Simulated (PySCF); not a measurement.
**SiH4SeO: geometry relaxation**

SiH4SeO, computed with RKS PBE0-D4/def2-TZVP, density fitting (PySCF 2.14.0).

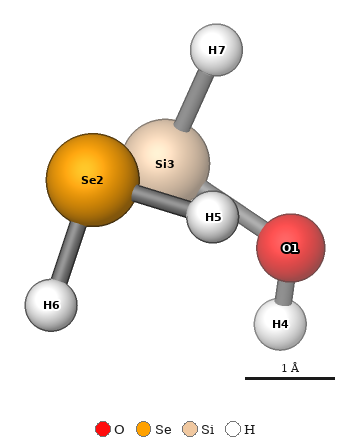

*The starting structure (ball-and-stick view, seen at a tilt; atoms are numbered from 1 in the order of the input).*

## Input
```python
import json, numpy as np
from pyscf import gto, scf, dft, mp, cc
EV, BOHR = 27.211386245988, 0.529177210903
mol = gto.M(atom="""
O -0.574463 0.723330 1.322299
Se 0.715356 -0.579636 -1.517176
Si -0.006355 -0.887331 1.118988
H -1.546274 0.717802 1.399465
H 0.719842 0.901543 -1.398897
H -0.615070 -0.534070 -2.188707
H 1.507575 -0.527107 1.182237
""", basis="def2-tzvp", charge=0, spin=0, max_memory=4335, verbose=0)
def mean_field(mol, dm=None):
    mf = dft.RKS(mol, xc="pbe0").density_fit()
    mf.conv_tol = 1e-9; mf.grids.level = 4
    mf.kernel(dm0=dm)
    if not mf.converged: mf = mf.newton().run(mf.mo_coeff, mf.mo_occ)
    assert mf.converged
    return mf
def d4(mol):
    from pyscf.dispersion.dftd4 import DFTD4Dispersion
    real = gto.M(atom=[(mol.atom_pure_symbol(i), mol.atom_coord(i)) for i in range(7)], unit='B', charge=mol.charge, spin=None, basis='def2-svp', verbose=0)
    r = DFTD4Dispersion(real, xc="pbe0", atm=True).get_dispersion(grad=True); return r["energy"], r["gradient"]
def energy_and_gradient(mol, dm=None):
    mf = mean_field(mol, dm); e, g = d4(mol)
    return mf, (mf.e_tot + e) * EV, (mf.nuc_grad_method().kernel()[:7] + g) * EV / BOHR
out = {}
# rational-function steps on a BFGS-updated Hessian; the first Hessian (eV/A^2) comes from GFN2-xTB
H = np.load("h0.npy"); x = mol.atom_coords(unit="A").ravel(); dm = old = None; trust = 0.2; steps = []
for it in range(90):
    mol.set_geom_(x.reshape(-1, 3), unit="A"); mf, e, g = energy_and_gradient(mol, dm); g = g.ravel(); dm = mf.make_rdm1()
    print(f"relax step {it + 1}: E = {e:.6f} eV, largest force component {abs(g).max():.4f} eV/A", flush=True); steps.append([e, x.reshape(-1, 3).tolist(), (-g).reshape(-1, 3).tolist()])
    if abs(g).max() < 0.008: out['converged'] = True; break
    if old is not None:
        s, z = x - old[0], g - old[1]
        if s @ z > 1e-8: H = H + np.outer(z, z) / (s @ z) - np.outer(H @ s, H @ s) / (s @ H @ s)
        trust = max(0.03, trust / 2) if e > old[2] + 1e-4 else min(0.35, trust * 1.3)
    w, V = np.linalg.eigh(H); w = np.maximum(abs(w), 0.08); f = V.T @ g; M = np.diag(np.append(w, 0.0)); M[-1, :-1] = M[:-1, -1] = f
    dx = V @ (-f / (w - np.linalg.eigvalsh(M)[0])); big = np.linalg.norm(dx.reshape(-1, 3), axis=1).max(); dx *= min(1, trust / big)
    old = (x, g, e); x = x + dx
out.update(energy=e, forces=steps[-1][2], positions=steps[-1][1], steps=steps)
out['s2'] = mf.spin_square()[0]; out['nelec'] = mol.nelec
print(f"Total energy {out['energy']:.6f} eV, <S^2> {out['s2']:.4f}")
json.dump(out, open("out.json", "w"), default=float)
```

Hardware: 2 threads of Oxide Virtual Turin-like, 27 GiB of memory available, shared host.

Run as:
```bash
OMP_NUM_THREADS=2 python run.py
```

## Output
```
relax step 1: E = -75327.083849 eV, largest force component 0.8256 eV/A
relax step 2: E = -75327.112366 eV, largest force component 0.3952 eV/A
relax step 3: E = -75327.121605 eV, largest force component 0.0946 eV/A
relax step 4: E = -75327.121858 eV, largest force component 0.0464 eV/A
relax step 5: E = -75327.122206 eV, largest force component 0.0413 eV/A
relax step 6: E = -75327.121998 eV, largest force component 0.0460 eV/A
relax step 7: E = -75327.122380 eV, largest force component 0.0260 eV/A
relax step 8: E = -75327.122414 eV, largest force component 0.0101 eV/A
relax step 9: E = -75327.122439 eV, largest force component 0.0107 eV/A
relax step 10: E = -75327.122444 eV, largest force component 0.0049 eV/A
```

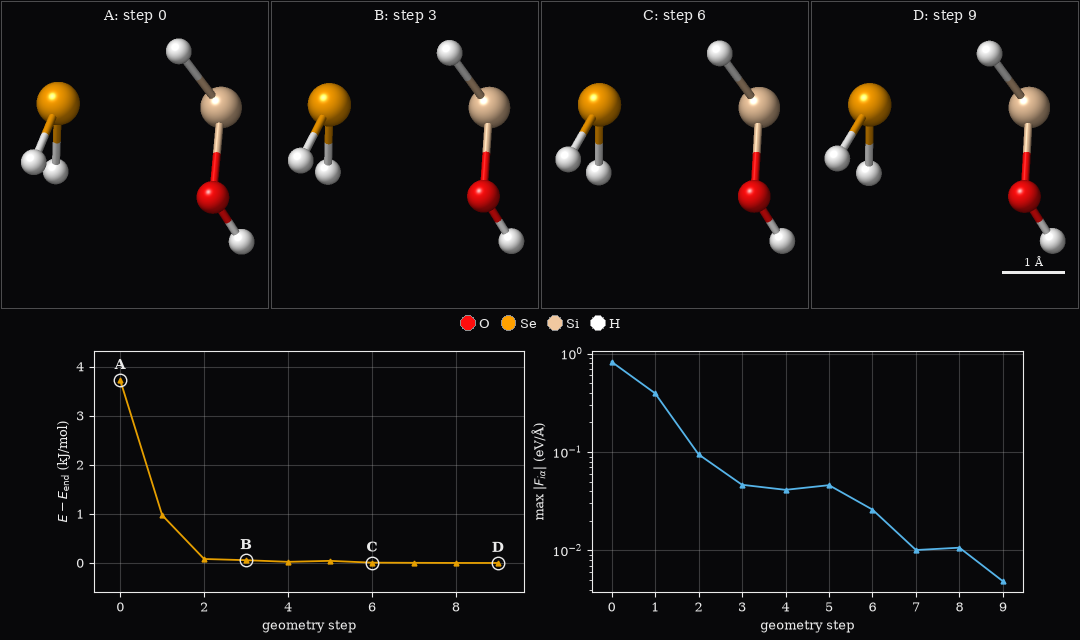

*Frames of the relaxation (ball-and-stick view, seen at a tilt) above the curves, on which the letters mark them (the first geometry is step 0 here and step 1 in the log).*

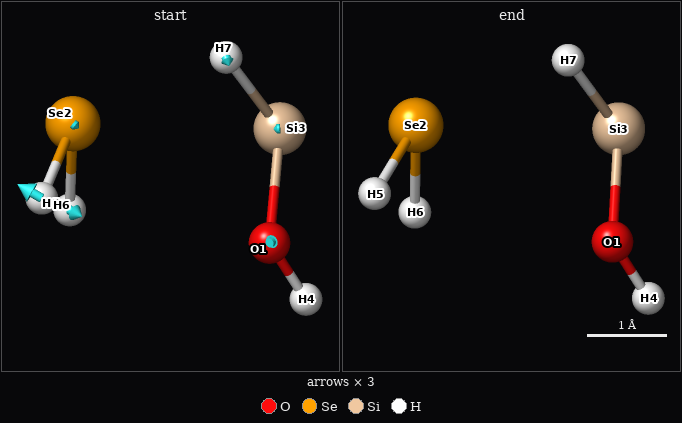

*Before (left) and after (right) the relaxation, at one scale (ball-and-stick view, seen at a tilt). The teal arrows give the displacements, magnified 3 times.*

The energy falls by 3.72 kJ/mol in 9 geometry steps. The largest force component goes from 0.83 to 0.0049 eV/Å. The atom that moves furthest after the best rigid fit is H5 (0.12 Å). By element the largest moves are H 0.12 Å, O 0.05 Å, Se 0.03 Å, Si 0.03 Å. Among the contacts that change: O1–Si3 1.720 → 1.683 Å, Si3–H7 1.557 → 1.534 Å, Se2–H5 1.486 → 1.470 Å, O1–H4 0.975 → 0.959 Å. Among the angles that change: Si3–O1–H4 109.5° → 112.5°. (Atoms are counted from 1 in the order of the input.)

```
Total energy -75327.122444 eV, <S^2> 0.0000
```

## Trajectory as extended XYZ (Å, eV, eV/Å), 10 frames, from step=1 to step=10
```
7
Properties=species:S:1:pos:R:3:forces:R:3 step=1 energy=-75327.08385
O    -0.5745    0.7233    1.3223   -0.4678  -0.8256  -0.0636
Se    0.7154   -0.5796   -1.5172   -0.4609   0.4121  -0.0844
Si   -0.0064   -0.8873    1.1190    0.0929   0.8094  -0.0150
H    -1.5463    0.7178    1.3995    0.7301   0.0638  -0.0410
H     0.7198    0.9015   -1.3989    0.0480  -0.3588  -0.0123
H    -0.6151   -0.5341   -2.1887    0.3695  -0.0592   0.1860
H     1.5076   -0.5271    1.1822   -0.3117  -0.0416   0.0303
7
Properties=species:S:1:pos:R:3:forces:R:3 step=2 energy=-75327.11237
O    -0.5651    0.6773    1.2844   -0.0978   0.3601   0.0772
Se    0.7014   -0.5483   -1.4998    0.2413  -0.3322   0.0703
Si   -0.0004   -0.8801    1.0789    0.0361  -0.3952  -0.0355
H    -1.5175    0.7135    1.3707   -0.1117   0.0336   0.0059
H     0.7361    0.9053   -1.4231    0.0049   0.2998   0.0049
H    -0.6271   -0.5329   -2.0995   -0.2394   0.0230  -0.1310
H     1.4735   -0.5195    1.2060    0.1665   0.0111   0.0084
7
Properties=species:S:1:pos:R:3:forces:R:3 step=3 energy=-75327.12160
O    -0.5782    0.6861    1.3137    0.0836  -0.0136   0.0002
Se    0.7000   -0.5651   -1.5077   -0.0272   0.0823   0.0180
Si    0.0053   -0.8787    1.0961   -0.0204   0.0049  -0.0188
H    -1.5316    0.7139    1.4002   -0.0781  -0.0006   0.0033
H     0.7508    0.9070   -1.4601   -0.0019  -0.0946  -0.0069
H    -0.6334   -0.5396   -2.1282    0.0226   0.0081   0.0045
H     1.4878   -0.5077    1.2043    0.0213   0.0134  -0.0001
7
Properties=species:S:1:pos:R:3:forces:R:3 step=4 energy=-75327.12186
O    -0.5813    0.6812    1.3178   -0.0074  -0.0291  -0.0065
Se    0.6947   -0.5633   -1.5007   -0.0012  -0.0272  -0.0041
Si    0.0064   -0.8822    1.0920    0.0189   0.0339   0.0168
H    -1.5368    0.7058    1.4028    0.0244  -0.0060   0.0004
H     0.7499    0.9020   -1.4405    0.0129   0.0398  -0.0048
H    -0.6267   -0.5241   -2.1444   -0.0013  -0.0057   0.0088
H     1.4932   -0.5041    1.1936   -0.0464  -0.0058  -0.0104
7
Properties=species:S:1:pos:R:3:forces:R:3 step=5 energy=-75327.12221
O    -0.5820    0.6779    1.3203   -0.0413  -0.0016   0.0078
Se    0.6948   -0.5615   -1.4989   -0.0179  -0.0078  -0.0080
Si    0.0037   -0.8841    1.0907    0.0221   0.0166  -0.0034
H    -1.5376    0.7038    1.4058    0.0338  -0.0038  -0.0023
H     0.7650    0.9059   -1.4623    0.0039   0.0001   0.0013
H    -0.6337   -0.5211   -2.1282    0.0105   0.0026  -0.0004
H     1.4878   -0.5073    1.1956   -0.0113  -0.0063   0.0051
7
Properties=species:S:1:pos:R:3:forces:R:3 step=6 energy=-75327.12200
O    -0.5869    0.6757    1.3368    0.0092   0.0207  -0.0019
Se    0.6902   -0.5678   -1.5080    0.0364   0.0338   0.0386
Si    0.0038   -0.8813    1.0998   -0.0356  -0.0288  -0.0250
H    -1.5415    0.6988    1.4241   -0.0171  -0.0028   0.0007
H     0.7787    0.9005   -1.4796   -0.0019  -0.0372  -0.0024
H    -0.6326   -0.5159   -2.1431   -0.0372   0.0034  -0.0101
H     1.4830   -0.4997    1.1971    0.0460   0.0105   0.0002
7
Properties=species:S:1:pos:R:3:forces:R:3 step=7 energy=-75327.12238
O    -0.5895    0.6730    1.3291    0.0260   0.0011  -0.0048
Se    0.6915   -0.5637   -1.5009   -0.0076   0.0098   0.0002
Si    0.0071   -0.8832    1.0911   -0.0085  -0.0061   0.0015
H    -1.5440    0.6914    1.4164   -0.0250  -0.0018   0.0024
H     0.7772    0.9037   -1.4726    0.0003  -0.0105  -0.0026
H    -0.6369   -0.5138   -2.1292    0.0060   0.0030   0.0021
H     1.4879   -0.4995    1.1946    0.0087   0.0043   0.0015
7
Properties=species:S:1:pos:R:3:forces:R:3 step=8 energy=-75327.12241
O    -0.5919    0.6684    1.3304   -0.0101  -0.0025   0.0025
Se    0.6895   -0.5621   -1.4990    0.0011  -0.0009  -0.0019
Si    0.0080   -0.8866    1.0923    0.0083   0.0096  -0.0033
H    -1.5471    0.6844    1.4174    0.0083  -0.0016   0.0002
H     0.7811    0.9047   -1.4759    0.0008  -0.0033   0.0017
H    -0.6381   -0.5082   -2.1279   -0.0017   0.0010   0.0000
H     1.4890   -0.4986    1.1952   -0.0068  -0.0027   0.0011
7
Properties=species:S:1:pos:R:3:forces:R:3 step=9 energy=-75327.12244
O    -0.5947    0.6648    1.3332   -0.0105  -0.0020   0.0001
Se    0.6886   -0.5626   -1.5002   -0.0037  -0.0038  -0.0014
Si    0.0094   -0.8878    1.0911    0.0024   0.0038   0.0009
H    -1.5499    0.6777    1.4214    0.0107  -0.0013  -0.0009
H     0.7862    0.9036   -1.4779    0.0005   0.0030   0.0003
H    -0.6408   -0.5037   -2.1251    0.0025   0.0008   0.0008
H     1.4891   -0.4968    1.1946   -0.0020  -0.0011   0.0004
7
Properties=species:S:1:pos:R:3:forces:R:3 step=10 energy=-75327.12244
O    -0.5966    0.6617    1.3344    0.0048   0.0013  -0.0008
Se    0.6869   -0.5637   -1.4997    0.0007   0.0041  -0.0013
Si    0.0106   -0.8894    1.0914   -0.0013  -0.0030   0.0012
H    -1.5515    0.6722    1.4229   -0.0049  -0.0001   0.0009
H     0.7898    0.9025   -1.4788   -0.0004  -0.0037  -0.0001
H    -0.6430   -0.5004   -2.1229    0.0005   0.0001   0.0008
H     1.4895   -0.4964    1.1947    0.0006   0.0007  -0.0005
```

## Summary

```tsv
quantity	value
outcome	converged
total energy	−75327.1224 eV
largest force (length of the vector) at the end	0.005 eV/Å
wall time	81 s (CPU time 2.6 min)
peak memory	1.3 GiB
```
